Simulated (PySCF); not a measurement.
# C₅H₉NOSi₂ (SMILES N#CC1=C(CCO)[SiH2][SiH2]1): what the fields show

```xyz
18

N    -1.1939    2.6557   -2.4682
C    -1.1474    1.9174   -1.5850
C    -1.1369    1.0481   -0.5002
C    -0.1770    0.1413   -0.2151
C     1.0629   -0.1313   -0.9927
C     2.1502   -0.6389   -0.0430
O     1.6899   -1.7212    0.7347
Si   -0.7382   -0.7123    1.3970
Si   -2.4279    0.8510    0.9103
H     0.8491   -0.9054   -1.7410
H     1.4105    0.7560   -1.5278
H     3.0531   -0.9195   -0.6007
H     2.4115    0.1429    0.6734
H     1.4729   -2.4529    0.1464
H     0.1055   -0.4891    2.5680
H    -1.0311   -2.1417    1.2421
H    -3.7423    0.4865    0.3668
H    -2.6195    2.1198    1.6232
```

Geometry: GFN2-xTB.

All numbers below come from PBE0/pcSseg-1, SCF density, gas phase, non-relativistic (PySCF 2.14.0).

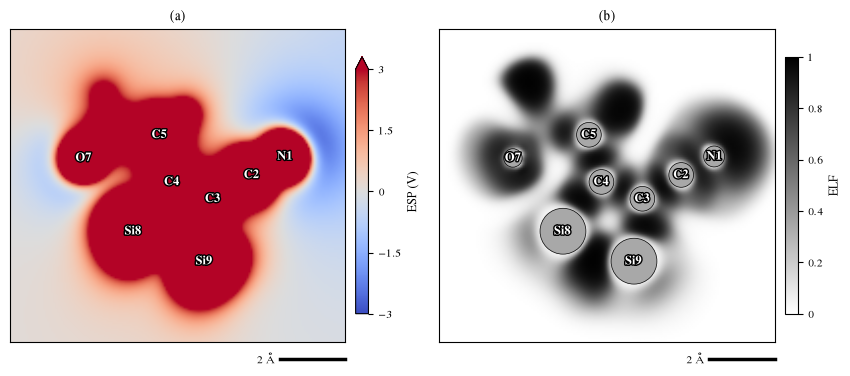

Figure 1. (a) molecular electrostatic potential; (b) electron localisation function on the plane of atoms C4, C3 and Si9. Grey discs cover the atomic cores in the ELF map.

What do the fields say about this system?

The plane passes through N, C, O and Si nuclei.
C–N (1.15 Å): the ELF peaks at about 0.85 between the atoms; a short, multiple covalent bond.
C–C (1.35 Å): the ELF peaks at about 0.90 between the atoms: a covalent bond.
C–Si (1.91 Å): the ELF peaks at about 0.95 between the atoms; localised, covalent bonding.
Si–Si (2.35 Å): the ELF peaks at about 0.95 between the atoms: a covalent bond.
C–C (1.49 Å): the ELF peaks at about 0.95 between the atoms: a shared electron pair.
The ELF also peaks beside N1, away from the bonds: lone-pair regions.
In this plane, outside the dense part of the molecule, the potential is most negative (−2.3 V) near N1.

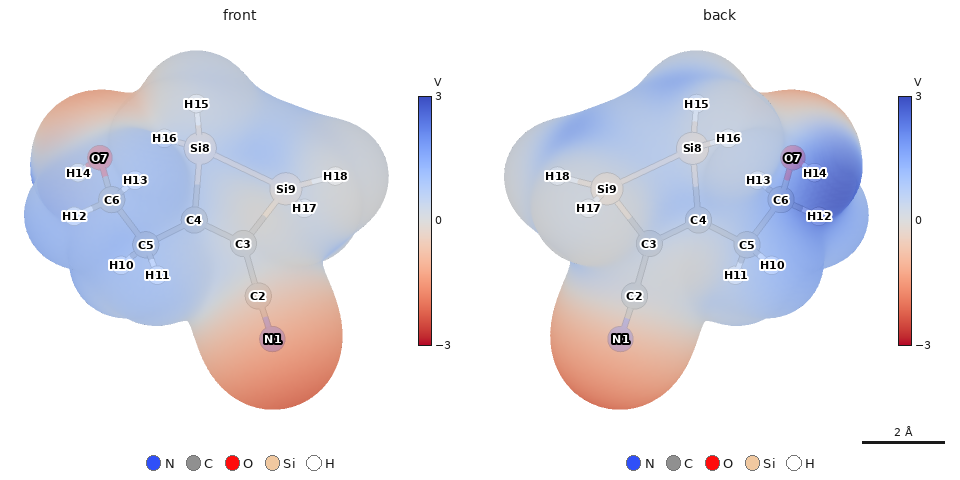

Figure 2. The electrostatic potential painted on the density surface at 0.002 e/bohr³, seen from the front and from behind; red is negative and blue positive.

Describe the electrostatic potential map.

The most negative region (about −1.9 V) lies over N1, the most positive (about +2.7 V) over H14. N1 is a likely acceptor of a hydrogen bond.

What dipole moment does the calculation give?

Its dipole moment is 4.52 D.

The PBE0/pcSseg-1 NMR shielding run behind this (18 atoms in its input) needed 93 s of wall time on one thread of Arm Neoverse N1, with a peak memory of 1 GiB. The host was shared, so the time is rough.
